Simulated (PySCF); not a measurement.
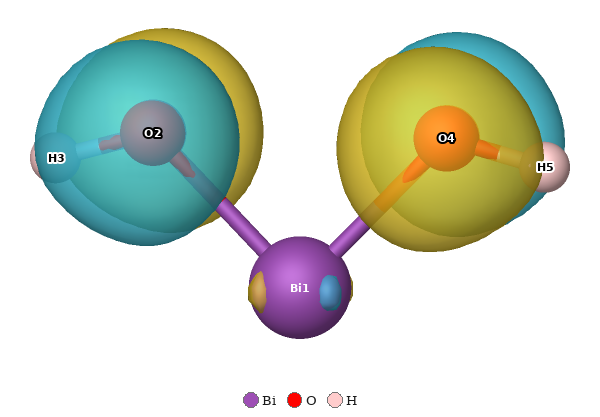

*BiH$_{2}$O$_{2}$ (charge +1). The HOMO−1 at ±0.1 Å⁻³ᐟ² (yellow and cyan are the two phases), seen at a tilt.*

Core potentials replace the inner electrons of Bi.

These are results of RKS PBE0, Bi def2-SVP with ECP60, O def2-SVP, H def2-SVP; non-relativistic Hamiltonian with scalar-relativistic core potentials where named; density fitting (PySCF), not measurements.

Input

```
mol = gto.M(atom='''
Bi     0.00000    -0.00000    -0.48284
O      1.40694    -0.03577     0.95985
H      2.34441    -0.06290     0.70367
O     -1.40694     0.03577     0.95985
H     -2.34441     0.06290     0.70367''',
    basis={'Bi': 'def2-SVP', 'O': 'def2-SVP', 'H': 'def2-SVP'},
    ecp={'Bi': 'def2-SVP'},
    charge=1, spin=0)
mf = dft.RKS(mol, xc='PBE0')
mf.grids.atom_grid = (75, 302)  # f atoms: at least (60, 302), unpruned
mf = mf.density_fit()  # Bi def2-universal-JKFIT, O def2-universal-JKFIT, H def2-universal-JKFIT
mf.conv_tol = 1e-09; mf.max_cycle = 55
mf.kernel(dm0)
```

Run with:

```sh
OMP_NUM_THREADS=2 python run.py
```

> What is the character of this orbital?

Its weight (Hirshfeld) is mainly on O2 (about 45 %) and O4 (about 45 %); it changes sign across the molecular plane (π type). Its energy is −14.51 eV.

Cost: the PySCF run behind this (5 atoms in its input) took 3.1 s (wall time) on 2 threads of Arm Neoverse V2. The host was shared, so the time is rough.
